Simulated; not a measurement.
# How the atoms of TiSi vibrate

TiSi in the hexagonal space group P6₃/mmc. Drawn are two of the zone-centre modes. The arrows give direction and relative size of each atom's displacement. Modes computed with LDA by linear response, at the computed lattice constants.

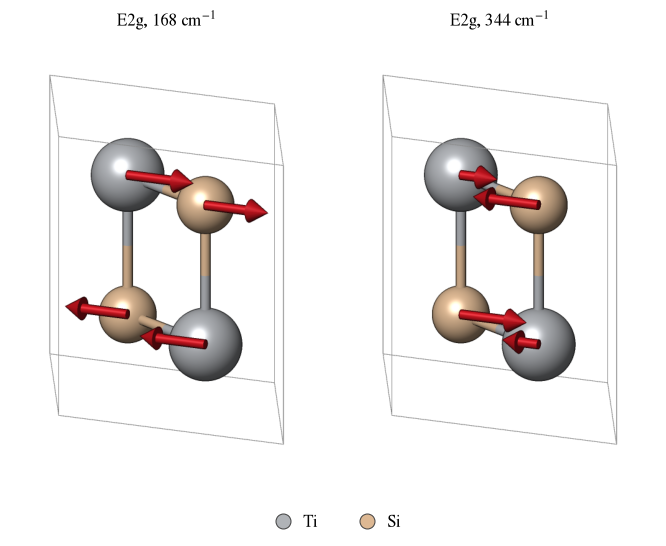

- The E2g mode at 168 cm⁻¹ is twofold, so the motion can also point elsewhere; in it Ti has 65 % of the kinetic energy.
- The E2g mode at 344 cm⁻¹ is twofold, so the motion can also point elsewhere; in it Si has 65 % of the kinetic energy.

Away from the zone centre this structure has imaginary frequencies with LDA, so it isn't stable at this level.

This is a hypothetical crystal: its structure was drawn up for calculations, not measured.

Cost of the run (DFPT phonons, LDA, TiSi, 4 atoms, k-mesh 12×12×8, cutoff 420 eV): 47 s of wall time on 4 threads of Arm Neoverse V1, shared host.
